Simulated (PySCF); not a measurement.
**C₃H₃BCl₂: core binding energies at several levels of theory**

How much do the core binding energies of C₃H₃BCl₂ (`C#CCB(Cl)Cl`) depend on the level of theory, and what does each level cost?

The runs use PySCF 2.14.0, with density-fitted response routines of our own; the level of theory stands in each step. All values are computed, except where a source is named. Atoms are numbered from 0 throughout.

## 1. The starting structure

9 atoms, charge 0, multiplicity 1; geometry from: GFN2-xTB. The atoms were then displaced at random by about 0.01 Å, so the start is not that level's minimum.

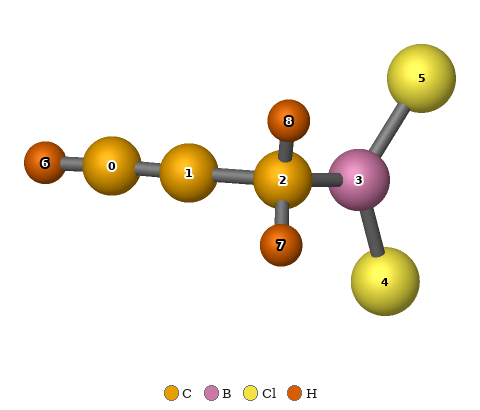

The starting geometry (carbon amber, boron pink, chlorine yellow, hydrogen orange), atoms numbered.

## 2. Relaxing the molecule at PBE0-D3(BJ)/def2-SVP

The job: settings as JSON, then the geometry in Å.

```
{"job": {"xc": "PBE0", "basis": "def2-SVP", "d3": "d3bj", "grid": 1, "shake": 0.01, "kind": "geom"}, "charge": 0, "multiplicity": 1}
C      2.110740     0.432090    -0.258310
C      1.034150     0.080070     0.169360
C     -0.272190    -0.362910     0.666390
B     -1.333020    -0.020790    -0.422560
Cl    -1.981820     1.565690    -0.579650
Cl    -1.926040    -1.224140    -1.508750
H      3.033950     0.774150    -0.617010
H     -0.420770     0.164000     1.614030
H     -0.187200    -1.425310     0.902770
```

Run with:

```bash
$ OMP_NUM_THREADS=1 python probes_run.py task.json out
```

One launch serves the whole session: the jobs run in the order shown.

Log:

```text
step   0  E = -1060.52951820  max force = 0.022004
step   1  E = -1060.53209940  max force = 0.008263
step   2  E = -1060.53224773  max force = 0.001375
step   3  E = -1060.53227178  max force = 0.001168
step   4  E = -1060.53228852  max force = 0.000898
step   5  E = -1060.53229700  max force = 0.000362
optimisation converged
```

It took 27 s on 1 thread of Arm Neoverse V1, shared host; peak memory 0.44 GiB.

Relaxation path:

```
step  energy from step 0 (eV)  largest force component (eV/Å)
   0                   0.0000                          1.1315
   1                  -0.0702                          0.4249
   2                  -0.0743                          0.0707
   3                  -0.0749                          0.0601
   4                  -0.0754                          0.0462
   5                  -0.0756                          0.0186
```

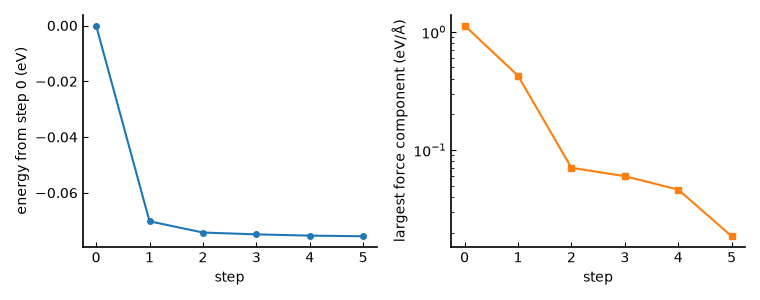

Energy and largest force along the relaxation.

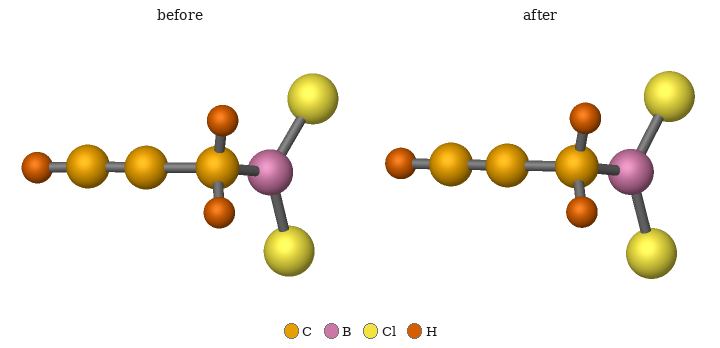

Before and after, at one scale.

Distances of close pairs at the start and the end, largest changes first:

```
  bond  before (Å)  after (Å)  change (Å)
 C0–H6       1.048      1.074      +0.026
B3–Cl4       1.721      1.746      +0.025
B3–Cl5       1.726      1.747      +0.021
 C2–B3       1.558      1.578      +0.020
 C2–H8       1.092      1.102      +0.010
 C1–C2       1.466      1.457      -0.010
 C2–H7       1.094      1.102      +0.008
 C0–C1       1.211      1.211      +0.001
```

The end geometry stands in the next job.

```
                         at the end point                value
  point group (found at 0.08 Å tolerance)                   C1
rotational constants (GHz, main isotopes)  2.629, 1.677, 1.182
                        dipole moment (D)                 0.95
```

## 3. Core-electron binding energies: SCAN, X2C

The job: settings as JSON, then the geometry in Å.

```
{"job": {"kind": "xps"}, "charge": 0, "multiplicity": 1}
C      1.736002     0.536902    -0.286900
C      0.704218     0.158801     0.222666
C     -0.572545    -0.279943     0.769301
B     -1.659120     0.072842    -0.319244
Cl    -2.344978     1.677126    -0.396309
Cl    -2.169978    -1.120296    -1.489139
H      2.655859     0.868068    -0.732019
H     -0.782269     0.247563     1.714209
H     -0.548017    -1.362493     0.971279
```

With the program's defaults for keys left out, this is: delta-SCF UKS SCAN, pcX-2 on the ionised atom, pcseg-1 elsewhere, spin-free X2C.

Log:

```text
ground state, core basis on atom 0 (C), 138 functions
  cycle   1  E = -1063.87299741  |g| = 4.69e-01
  cycle   2  E = -1063.83974539  |g| = 5.67e-01
  cycle   3  E = -1063.92673327  |g| = 1.48e-01
  cycle   4  E = -1063.93179363  |g| = 7.13e-02
  cycle   5  E = -1063.93299350  |g| = 2.34e-02
  cycle   6  E = -1063.93312680  |g| = 5.67e-03
  cycle   7  E = -1063.93313468  |g| = 1.29e-03
  cycle   8  E = -1063.93313567  |g| = 4.07e-04
  E(ground) = -1063.94743801 Eh
hole in C 1s of atom 0
  cycle   1  E = -1052.68367065  |g| = 1.50e+00
  cycle   2  E = -1049.74377624  |g| = 2.43e+00
  cycle   3  E = -1052.97521470  |g| = 6.49e-01
  cycle   4  E = -1053.07162777  |g| = 6.40e-01
  cycle   5  E = -1053.23129288  |g| = 2.46e-01
  cycle   6  E = -1053.25951467  |g| = 4.84e-02
  cycle   7  E = -1053.26064855  |g| = 2.70e-02
  cycle   8  E = -1053.26120348  |g| = 1.04e-02
  cycle   9  E = -1053.26140368  |g| = 6.70e-03
  cycle  10  E = -1053.26152003  |g| = 4.15e-03
  cycle  11  E = -1053.26154774  |g| = 1.97e-03
  cycle  12  E = -1053.26155103  |g| = 8.15e-04
  cycle  13  E = -1053.26155253  |g| = 4.96e-04
  E(ion) = -1053.27456487 Eh   <S^2> = 0.8331   hole on atom = 1.000   binding energy = 290.424 eV
ground state, core basis on atom 1 (C), 138 functions
  cycle   1  E = -1063.93349663  |g| = 6.46e-02
  cycle   2  E = -1063.93172878  |g| = 8.81e-02
  cycle   3  E = -1063.93314568  |g| = 4.91e-02
  cycle   4  E = -1063.93376180  |g| = 8.49e-03
  cycle   5  E = -1063.93378401  |g| = 1.18e-03
  cycle   6  E = -1063.93378416  |g| = 2.91e-04
  E(ground) = -1063.94841255 Eh
hole in C 1s of atom 1
  cycle   1  E = -1052.66752067  |g| = 1.51e+00
  cycle   2  E = -1050.16711900  |g| = 2.38e+00
  cycle   3  E = -1053.02002601  |g| = 5.31e-01
  cycle   4  E = -1053.07996354  |g| = 5.69e-01
  cycle   5  E = -1053.21072941  |g| = 2.30e-01
  cycle   6  E = -1053.23418824  |g| = 7.49e-02
  cycle   7  E = -1053.23743724  |g| = 2.53e-02
  cycle   8  E = -1053.23809713  |g| = 1.20e-02
  cycle   9  E = -1053.23843707  |g| = 8.33e-03
  cycle  10  E = -1053.23866401  |g| = 5.02e-03
  cycle  11  E = -1053.23872358  |g| = 2.46e-03
  cycle  12  E = -1053.23873250  |g| = 1.56e-03
  cycle  13  E = -1053.23873160  |g| = 6.57e-04
  cycle  14  E = -1053.23873233  |g| = 1.23e-04
  E(ion) = -1053.25168230 Eh   <S^2> = 0.8708   hole on atom = 1.000   binding energy = 291.073 eV
ground state, core basis on atom 2 (C), 138 functions
  cycle   1  E = -1063.92851469  |g| = 5.95e-02
  cycle   2  E = -1063.92802624  |g| = 4.86e-02
  cycle   3  E = -1063.92780360  |g| = 5.58e-02
  cycle   4  E = -1063.92861282  |g| = 1.13e-02
  cycle   5  E = -1063.92864509  |g| = 4.91e-04
  cycle   6  E = -1063.92864448  |g| = 1.69e-04
  E(ground) = -1063.94272192 Eh
hole in C 1s of atom 2
  cycle   1  E = -1052.64759590  |g| = 1.51e+00
  cycle   2  E = -1051.69342974  |g| = 1.95e+00
  cycle   3  E = -1052.93006320  |g| = 7.23e-01
  cycle   4  E = -1053.07363817  |g| = 5.02e-01
  cycle   5  E = -1053.20675746  |g| = 1.00e-01
  cycle   6  E = -1053.21062681  |g| = 4.78e-02
  cycle   7  E = -1053.21184428  |g| = 1.16e-02
  cycle   8  E = -1053.21192765  |g| = 5.10e-03
  cycle   9  E = -1053.21195530  |g| = 2.20e-03
  cycle  10  E = -1053.21196714  |g| = 1.59e-03
  cycle  11  E = -1053.21197754  |g| = 1.06e-03
  cycle  12  E = -1053.21198487  |g| = 7.31e-04
  cycle  13  E = -1053.21198676  |g| = 5.68e-04
  cycle  14  E = -1053.21198931  |g| = 2.81e-04
  E(ion) = -1053.22402841 Eh   <S^2> = 0.7711   hole on atom = 1.000   binding energy = 291.671 eV
ground state, core basis on atom 3 (B), 138 functions
  cycle   1  E = -1063.92413240  |g| = 6.24e-02
  cycle   2  E = -1063.92287068  |g| = 8.01e-02
  cycle   3  E = -1063.92458907  |g| = 2.31e-02
  cycle   4  E = -1063.92459509  |g| = 2.30e-02
  cycle   5  E = -1063.92473817  |g| = 9.03e-04
  cycle   6  E = -1063.92474052  |g| = 2.04e-04
  E(ground) = -1063.94102290 Eh
hole in B 1s of atom 3
  cycle   1  E = -1056.20454144  |g| = 1.18e+00
  cycle   2  E = -1053.49900756  |g| = 2.41e+00
  cycle   3  E = -1056.48150150  |g| = 4.79e-01
  cycle   4  E = -1056.29235850  |g| = 6.26e-01
  cycle   5  E = -1056.61094944  |g| = 1.55e-01
  cycle   6  E = -1056.62916972  |g| = 8.82e-02
  cycle   7  E = -1056.63393627  |g| = 3.40e-02
  cycle   8  E = -1056.63435723  |g| = 2.73e-02
  cycle   9  E = -1056.63470459  |g| = 1.72e-02
  cycle  10  E = -1056.63498562  |g| = 9.20e-03
  cycle  11  E = -1056.63507138  |g| = 4.17e-03
  cycle  12  E = -1056.63508363  |g| = 2.65e-03
  cycle  13  E = -1056.63508859  |g| = 1.29e-03
  cycle  14  E = -1056.63509354  |g| = 5.92e-04
  cycle  15  E = -1056.63509432  |g| = 2.82e-04
  E(ion) = -1056.64655418 Eh   <S^2> = 0.9380   hole on atom = 1.000   binding energy = 198.493 eV
ground state, core basis on atom 4 (Cl), 149 functions
  cycle   1  E = -1064.11495002  |g| = 4.86e-01
  cycle   2  E = -1064.11507360  |g| = 5.23e-02
  cycle   3  E = -1064.11486628  |g| = 4.96e-02
  cycle   4  E = -1064.11528303  |g| = 1.51e-02
  cycle   5  E = -1064.11533754  |g| = 3.47e-03
  cycle   6  E = -1064.11534008  |g| = 2.15e-03
  cycle   7  E = -1064.11534183  |g| = 1.17e-04
  E(ground) = -1064.11253510 Eh
hole in Cl 1s of atom 4
  cycle   1  E = -958.89376280  |g| = 5.47e+00
  cycle   2  E = -956.60813912  |g| = 2.83e+00
  cycle   3  E = -940.13117378  |g| = 3.60e+00
  cycle   4  E = -960.06940740  |g| = 3.37e-01
  cycle   5  E = -960.01734031  |g| = 4.61e-01
  cycle   6  E = -960.12654618  |g| = 1.22e-01
  cycle   7  E = -960.13126944  |g| = 8.45e-02
  cycle   8  E = -960.13488318  |g| = 2.05e-02
  cycle   9  E = -960.13514068  |g| = 4.95e-03
  cycle  10  E = -960.13515525  |g| = 9.59e-04
  cycle  11  E = -960.13515611  |g| = 3.91e-04
  E(ion) = -960.14021596 Eh   <S^2> = 0.7521   hole on atom = 1.000   binding energy = 2829.231 eV
hole in Cl 2p of atom 4
  cycle   1  E = -1056.02954867  |g| = 1.71e+00
  cycle   2  E = -1053.35071198  |g| = 2.15e+00
  cycle   3  E = -1055.51097973  |g| = 1.24e+00
  cycle   4  E = -1056.41651957  |g| = 3.57e-01
  cycle   5  E = -1056.37454557  |g| = 4.59e-01
  cycle   6  E = -1056.48334420  |g| = 1.29e-01
  cycle   7  E = -1056.49153997  |g| = 2.54e-02
  cycle   8  E = -1056.49185024  |g| = 6.68e-03
  cycle   9  E = -1056.49187294  |g| = 2.86e-03
  cycle  10  E = -1056.49187907  |g| = 1.34e-03
  cycle  11  E = -1056.49187956  |g| = 3.13e-04
  E(ion) = -1056.49702158 Eh   <S^2> = 0.7517   hole on atom = 1.001   binding energy = 207.229 eV
  2p3/2 = 206.640 eV   2p1/2 = 208.294 eV
```

Run time: 34 s. Hardware: 1 thread of Arm Neoverse V1, shared host; peak memory 0.46 GiB.

Binding energies by hole, beside the orbital energy of the ground state; the difference holds orbital relaxation and, for a density functional, its self-interaction error:

```
       hole  stands for                      environment  ΔSCF (eV; 2p as the shell's mean)  −ε (eV)   ⟨S²⟩
  C1s on C0          C0           terminal alkyne carbon                             290.42    273.7  0.833
  C1s on C1          C1                    alkyne carbon                  291.07 (doubtful)    274.2  0.871
  C1s on C2          C2  propargylic sp3 CH2 bonded to B                             291.67    274.6  0.771
  B1s on B3          B3          boron bonded to C, 2 Cl                  198.49 (doubtful)    183.2  0.938
Cl1s on Cl4    Cl4, Cl5             chlorine bonded to B                            2829.23   2764.2  0.752
Cl2p on Cl4    Cl4, Cl5             chlorine bonded to B                             207.19    194.0  0.752
```

Each hole run stands for the others of its class of like atoms.

Doubtful: the ion did not converge, its hole moved, or its ⟨S²⟩ is well above 0.75.

With the spin-orbit splitting: Cl4 2p3/2 206.64, 2p1/2 208.29 eV. The table gives each 2p level as the mean over the whole 2p shell (two parts 2p3/2, one part 2p1/2), which differs a little from the single hole in the log.

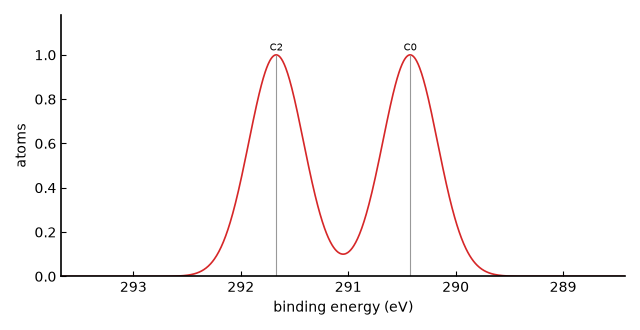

The C1s photoelectron lines, weighted by the number of atoms. Only 2 of the 3 C atoms are covered by sound results. Lines are broadened to a width of 0.60 eV (Gaussian).

## 4. Core holes by ΔSCF: B3LYP, X2C

Settings changed since step 3:

```diff
@@ -1,2 +1,2 @@
-{"job": {"kind": "xps"}, "charge": 0, "multiplicity": 1}
+{"job": {"kind": "xps", "xc": "B3LYP"}, "charge": 0, "multiplicity": 1}
 C      1.736002     0.536902    -0.286900
```

With the program's defaults for keys left out, this is: delta-SCF UKS B3LYP, pcX-2 on the ionised atom, pcseg-1 elsewhere, spin-free X2C.

Log:

```text
ground state, core basis on atom 0 (C), 138 functions
  cycle   1  E = -1063.90510730  |g| = 4.35e-01
  cycle   2  E = -1063.87529805  |g| = 5.42e-01
  cycle   3  E = -1063.95081711  |g| = 1.55e-01
  cycle   4  E = -1063.95664726  |g| = 5.20e-02
  cycle   5  E = -1063.95725555  |g| = 1.50e-02
  cycle   6  E = -1063.95731778  |g| = 2.93e-03
  cycle   7  E = -1063.95731930  |g| = 5.55e-04
  cycle   8  E = -1063.95731769  |g| = 7.48e-05
  E(ground) = -1063.95647703 Eh
hole in C 1s of atom 0
  cycle   1  E = -1052.71058586  |g| = 1.51e+00
  cycle   2  E = -1051.75643370  |g| = 1.93e+00
  cycle   3  E = -1053.15122344  |g| = 5.12e-01
  cycle   4  E = -1053.22775822  |g| = 3.12e-01
  cycle   5  E = -1053.27442215  |g| = 7.49e-02
  cycle   6  E = -1053.27763171  |g| = 1.75e-02
  cycle   7  E = -1053.27781671  |g| = 4.94e-03
  cycle   8  E = -1053.27786876  |g| = 2.87e-03
  cycle   9  E = -1053.27789269  |g| = 1.69e-03
  cycle  10  E = -1053.27789879  |g| = 9.10e-04
  cycle  11  E = -1053.27789910  |g| = 2.51e-04
  E(ion) = -1053.27700655 Eh   <S^2> = 0.7795   hole on atom = 1.000   binding energy = 290.603 eV
ground state, core basis on atom 1 (C), 138 functions
  cycle   1  E = -1063.95791971  |g| = 4.61e-02
  cycle   2  E = -1063.95745417  |g| = 4.86e-02
  cycle   3  E = -1063.95778791  |g| = 3.18e-02
  cycle   4  E = -1063.95803344  |g| = 4.41e-03
  cycle   5  E = -1063.95804337  |g| = 2.68e-04
  E(ground) = -1063.95724402 Eh
hole in C 1s of atom 1
  cycle   1  E = -1052.69630177  |g| = 1.52e+00
  cycle   2  E = -1051.76891572  |g| = 1.98e+00
  cycle   3  E = -1053.02376920  |g| = 7.19e-01
  cycle   4  E = -1053.20525310  |g| = 3.00e-01
  cycle   5  E = -1053.25297498  |g| = 6.23e-02
  cycle   6  E = -1053.25509561  |g| = 1.85e-02
  cycle   7  E = -1053.25532571  |g| = 7.42e-03
  cycle   8  E = -1053.25540041  |g| = 3.97e-03
  cycle   9  E = -1053.25545266  |g| = 2.30e-03
  cycle  10  E = -1053.25547050  |g| = 5.98e-04
  cycle  11  E = -1053.25546960  |g| = 2.08e-04
  E(ion) = -1053.25464866 Eh   <S^2> = 0.7871   hole on atom = 1.000   binding energy = 291.232 eV
ground state, core basis on atom 2 (C), 138 functions
  cycle   1  E = -1063.95263421  |g| = 4.21e-02
  cycle   2  E = -1063.95261559  |g| = 1.52e-02
  cycle   3  E = -1063.95262159  |g| = 1.48e-02
  cycle   4  E = -1063.95266441  |g| = 4.96e-03
  cycle   5  E = -1063.95267104  |g| = 5.36e-04
  cycle   6  E = -1063.95267127  |g| = 8.38e-05
  E(ground) = -1063.95204197 Eh
hole in C 1s of atom 2
  cycle   1  E = -1052.67764503  |g| = 1.52e+00
  cycle   2  E = -1051.98478581  |g| = 1.82e+00
  cycle   3  E = -1053.07588045  |g| = 5.59e-01
  cycle   4  E = -1053.14238508  |g| = 4.22e-01
  cycle   5  E = -1053.23231279  |g| = 5.99e-02
  cycle   6  E = -1053.23381746  |g| = 2.44e-02
  cycle   7  E = -1053.23413661  |g| = 5.02e-03
  cycle   8  E = -1053.23415374  |g| = 1.25e-03
  cycle   9  E = -1053.23415397  |g| = 4.93e-04
  E(ion) = -1053.23355607 Eh   <S^2> = 0.7589   hole on atom = 1.000   binding energy = 291.665 eV
ground state, core basis on atom 3 (B), 138 functions
  cycle   1  E = -1063.95013861  |g| = 3.99e-02
  cycle   2  E = -1063.94996722  |g| = 3.59e-02
  cycle   3  E = -1063.95029462  |g| = 1.17e-02
  cycle   4  E = -1063.95032936  |g| = 4.31e-03
  cycle   5  E = -1063.95033516  |g| = 1.22e-03
  cycle   6  E = -1063.95033567  |g| = 9.98e-05
  E(ground) = -1063.94979044 Eh
hole in B 1s of atom 3
  cycle   1  E = -1056.21468959  |g| = 1.18e+00
  cycle   2  E = -1053.75386171  |g| = 2.32e+00
  cycle   3  E = -1056.51042091  |g| = 4.60e-01
  cycle   4  E = -1056.59944254  |g| = 2.76e-01
  cycle   5  E = -1056.63549267  |g| = 1.64e-01
  cycle   6  E = -1056.64569271  |g| = 5.14e-02
  cycle   7  E = -1056.64648605  |g| = 2.63e-02
  cycle   8  E = -1056.64673629  |g| = 1.21e-02
  cycle   9  E = -1056.62286056  |g| = 4.19e-01
  cycle  10  E = -1056.56961004  |g| = 6.41e-01
[... 30 cycles left out ...]
  cycle  41  E = -1056.64926056  |g| = 7.91e-02
  cycle  42  E = -1056.64887435  |g| = 5.32e-02
  cycle  43  E = -1056.64713369  |g| = 5.68e-03
  cycle  44  E = -1056.64784194  |g| = 1.69e-02
  cycle  45  E = -1056.64721601  |g| = 6.16e-03
  cycle  46  E = -1056.64687415  |g| = 8.71e-03
  cycle  47  E = -1056.64672574  |g| = 1.07e-02
  cycle  48  E = -1056.64680362  |g| = 9.30e-03
  cycle  49  E = -1056.64676279  |g| = 1.00e-02
  cycle  50  E = -1056.64680677  |g| = 9.26e-03
hole again with damping 0.5
  cycle   1  E = -1056.21468959  |g| = 1.18e+00
  cycle   2  E = -1053.75386171  |g| = 2.32e+00
  cycle   3  E = -1055.17957379  |g| = 1.52e+00
  cycle   4  E = -1055.17710059  |g| = 1.35e+00
  cycle   5  E = -1055.66879548  |g| = 1.25e+00
  cycle   6  E = -1049.64997619  |g| = 3.03e+00
  cycle   7  E = -1056.39517826  |g| = 6.65e-01
  cycle   8  E = -1056.54785310  |g| = 4.23e-01
  cycle   9  E = -1056.63775462  |g| = 1.24e-01
  cycle  10  E = -1056.64723894  |g| = 4.57e-02
[... 60 cycles left out ...]
  cycle  71  E = -1056.65118083  |g| = 9.57e-02
  cycle  72  E = -1056.64929959  |g| = 5.79e-02
  cycle  73  E = -1056.64665298  |g| = 3.36e-02
  cycle  74  E = -1056.64738808  |g| = 1.67e-02
  cycle  75  E = -1056.64840542  |g| = 1.87e-02
  cycle  76  E = -1056.64667945  |g| = 2.31e-02
  cycle  77  E = -1056.64683423  |g| = 1.94e-02
  cycle  78  E = -1056.64668181  |g| = 2.11e-02
  cycle  79  E = -1056.64680891  |g| = 1.89e-02
  cycle  80  E = -1056.64692884  |g| = 1.74e-02
hole again, all orbitals by overlap
  cycle   1  E = -1056.21468959  |g| = 1.18e+00
  cycle   2  E = -1054.68960049  |g| = 2.09e+00
  cycle   3  E = -1055.88397409  |g| = 1.11e+00
  cycle   4  E = -1056.28355401  |g| = 8.15e-01
  cycle   5  E = -1056.42056052  |g| = 6.29e-01
  cycle   6  E = -1055.17650235  |g| = 1.70e+00
  cycle   7  E = -1056.60251493  |g| = 2.45e-01
  cycle   8  E = -1056.63852509  |g| = 1.11e-01
  cycle   9  E = -1056.64904476  |g| = 4.74e-02
  cycle  10  E = -1056.65102569  |g| = 7.44e-02
[... 60 cycles left out ...]
  cycle  71  E = -1056.43557309  |g| = 9.44e-01
  cycle  72  E = -1056.63302638  |g| = 3.09e-01
  cycle  73  E = -1056.64353168  |g| = 2.31e-01
  cycle  74  E = -1056.64809013  |g| = 1.81e-01
  cycle  75  E = -1056.64947204  |g| = 9.28e-02
  cycle  76  E = -1056.60093253  |g| = 4.80e-01
  cycle  77  E = -1056.62944173  |g| = 3.33e-01
  cycle  78  E = -1056.60408209  |g| = 4.66e-01
  cycle  79  E = -1056.54496476  |g| = 6.75e-01
  cycle  80  E = -1056.65016342  |g| = 5.92e-02
  E(ion) = -1056.64963947 Eh   <S^2> = 0.7852   hole on atom = 0.990   binding energy = 198.647 eV
ground state, core basis on atom 4 (Cl), 149 functions
  cycle   1  E = -1064.13808594  |g| = 2.64e-01
  cycle   2  E = -1064.13824006  |g| = 4.01e-02
  cycle   3  E = -1064.13823455  |g| = 2.55e-02
  cycle   4  E = -1064.13829979  |g| = 1.45e-02
  cycle   5  E = -1064.13835305  |g| = 3.27e-03
  cycle   6  E = -1064.13835610  |g| = 3.97e-04
  E(ground) = -1064.13761908 Eh
hole in Cl 1s of atom 4
  cycle   1  E = -959.01068827  |g| = 5.52e+00
  cycle   2  E = -959.38797461  |g| = 2.19e+00
  cycle   3  E = -959.95527663  |g| = 7.85e-01
  cycle   4  E = -960.18138764  |g| = 3.58e-01
  cycle   5  E = -960.22804621  |g| = 2.32e-01
  cycle   6  E = -960.25405532  |g| = 5.39e-02
  cycle   7  E = -960.25553789  |g| = 1.33e-02
  cycle   8  E = -960.25562651  |g| = 3.82e-03
  cycle   9  E = -960.25563430  |g| = 3.52e-04
  E(ion) = -960.25475745 Eh   <S^2> = 0.7511   hole on atom = 1.000   binding energy = 2826.797 eV
hole in Cl 2p of atom 4
  cycle   1  E = -1056.07663699  |g| = 1.66e+00
  cycle   2  E = -1056.06269958  |g| = 1.25e+00
  cycle   3  E = -1056.47912723  |g| = 3.00e-01
  cycle   4  E = -1056.51467400  |g| = 1.94e-01
  cycle   5  E = -1056.53146623  |g| = 9.07e-02
  cycle   6  E = -1056.53544158  |g| = 2.42e-02
  cycle   7  E = -1056.53572650  |g| = 4.47e-03
  cycle   8  E = -1056.53573564  |g| = 7.37e-04
  cycle   9  E = -1056.53573594  |g| = 2.74e-04
  E(ion) = -1056.53496159 Eh   <S^2> = 0.7519   hole on atom = 1.001   binding energy = 206.879 eV
  2p3/2 = 206.236 eV   2p1/2 = 207.887 eV
```

It took 1.9 min on 1 thread of Arm Neoverse V1, shared host; peak memory 0.59 GiB.

**What went wrong.** The run did not converge. Numbers from the part that failed are no properties of the molecule.

(Part 1 of 4 ends here.)
